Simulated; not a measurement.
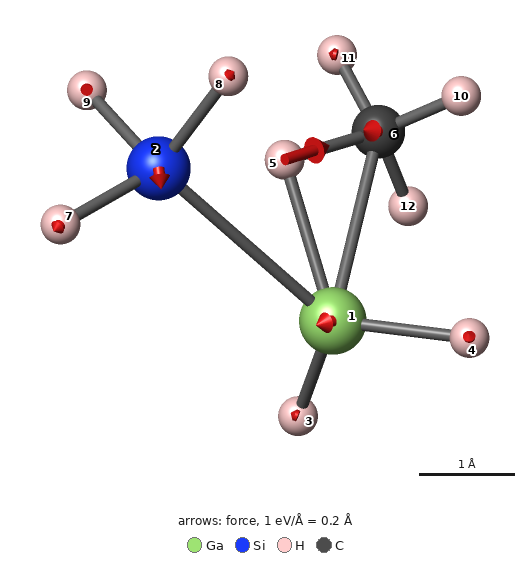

Starting geometry of CH9GaSi with the computed forces as red arrows. A ball-and-stick model, seen from a free direction.

The reaction that was planned forms Ga1–C6, Si2–H5 and breaks Ga1–Si2, H5–C6 (atoms numbered from 1 in input order).

All numbers below come from RKS PBE0-D4/def2-SVP.

The input:
```yaml
crystal:
  periodic: [false, false, false]
  atoms:
    - {symbol: Ga, position_ang: [-1.189300, -0.805500, 0.115700]}
    - {symbol: Si, position_ang: [-0.459200, 1.812400, 0.106500]}
    - {symbol: H, position_ang: [-1.843300, -1.512600, -1.119200]}
    - {symbol: H, position_ang: [-1.227400, -1.644200, 1.430300]}
    - {symbol: H, position_ang: [0.317200, 0.109500, -0.100800]}
    - {symbol: C, position_ang: [1.088300, -1.045000, -0.183000]}
    - {symbol: H, position_ang: [-1.491200, 2.855600, 0.068200]}
    - {symbol: H, position_ang: [0.336400, 2.061600, 1.327500]}
    - {symbol: H, position_ang: [0.443600, 2.140100, -1.023200]}
    - {symbol: H, position_ang: [1.456700, -1.278200, 0.817000]}
    - {symbol: H, position_ang: [1.925400, -0.750100, -0.814100]}
    - {symbol: H, position_ang: [0.642800, -1.943600, -0.624900]}
basis:
  gaussian: {orbitals: def2-SVP}
hamiltonian: {xc: pbe0, dispersion: d4}
relax: {f_tol: 0.04, max_steps: 150, escape_saddle: false, constraints: [{distance: [0, 5]}, {distance: [1, 4]}, {distance: [0, 1]}, {distance: [4, 5]}]}
```

Command:
```bash
dft run in.yaml --threads 4 --pin off --events-out ev --progress --plain --max-ram 9574MiB
```

**What follows when this structure is relaxed?**

It isn't relaxed: the largest force vector, on H5, is 3.55 eV/Å. The final displacements have little in common with the starting forces (cosine between the two patterns 0.17). The largest move after the best rigid fit is that of H3, 0.28 Å. By element the largest moves are H 0.28 Å, Si 0.06 Å, Ga 0.05 Å, C 0.05 Å. Near-neighbour distances that change, for instance: Si2–H7 1.468 → 1.500 Å, Ga1–H5 1.776 → 1.750 Å, Si2–H8 1.478 → 1.501 Å, Ga1–H3 1.566 → 1.554 Å. Among the angles between lasting bonds that change: H3–Ga1–H4 114.3° → 133.0°, Ga1–C6–H11 143.6° → 131.6°, Si2–Ga1–H3 123.0° → 112.6°. After 4 accepted moves (5 points after the start) the energy has fallen by 0.189 eV. The largest force component left free by the constraints goes from 0.53 to 0.016 eV/Å. The line search rejected the trial step at point 3 of the run, counted from 0.

The PBE0-D4/def2-SVP run behind this (12 atoms in its input) took 12 s of wall time on 4 threads of Arm Neoverse V1. The host was shared with other jobs. The program was a development build.
